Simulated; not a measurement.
# Os/BeO/Ir, plane by plane

A film of BeO between Os and Ir, with empty space beyond the electrodes. The atoms were relaxed with PBE.

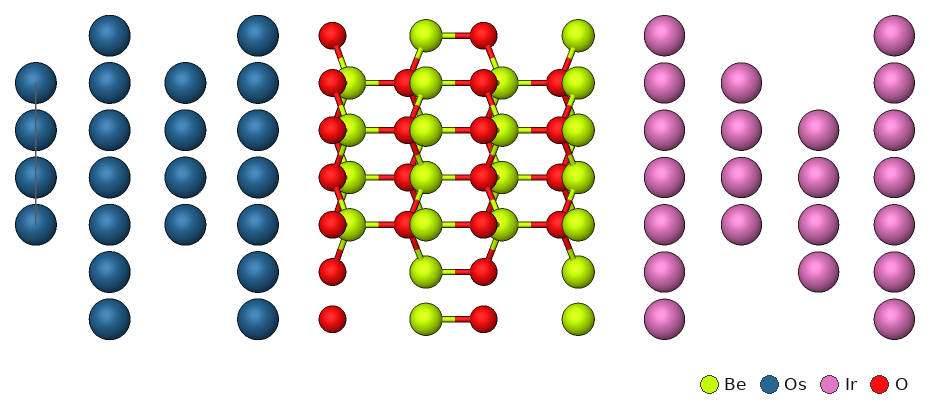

BeO has the wurtzite structure here. Left to right the picture shows four planes of Os, eight planes that each hold Be or O, and four planes of Ir. From its first to its last plane the BeO film measures 7.10 Å. Next to it the electrodes' nearest planes stand 2.15 Å away on the left and 2.49 Å on the right. To share one net in the plane, the materials are stretched (+) or compressed (−) along the interface: Os by −0.7 %, BeO by +0.7 % and Ir by −0.2 %.

| plane | atoms | distance to the next (Å) |
| --- | --- | --- |
| 1 | 1 Os | 2.13 |
| 2 | 1 Os | 2.19 |
| 3 | 1 Os | 2.10 |
| 4 | 1 Os | 2.15 |
| 5 | 1 O | 0.49 |
| 6 | 1 Be | 1.68 |
| 7 | 1 O | 0.53 |
| 8 | 1 Be | 1.67 |
| 9 | 1 O | 0.53 |
| 10 | 1 Be | 1.67 |
| 11 | 1 O | 0.53 |
| 12 | 1 Be | 2.49 |
| 13 | 1 Ir | 2.22 |
| 14 | 1 Ir | 2.23 |
| 15 | 1 Ir | 2.19 |
| 16 | 1 Ir |  |

Cost of the run (relaxation of atoms, PBE, BeIrOsO, 16 atoms, k-mesh 12×12×1, cutoff 420 eV): 91 s of wall time on 4 threads of Intel Xeon at 2.50GHz (Skylake/Cascade Lake), shared host.
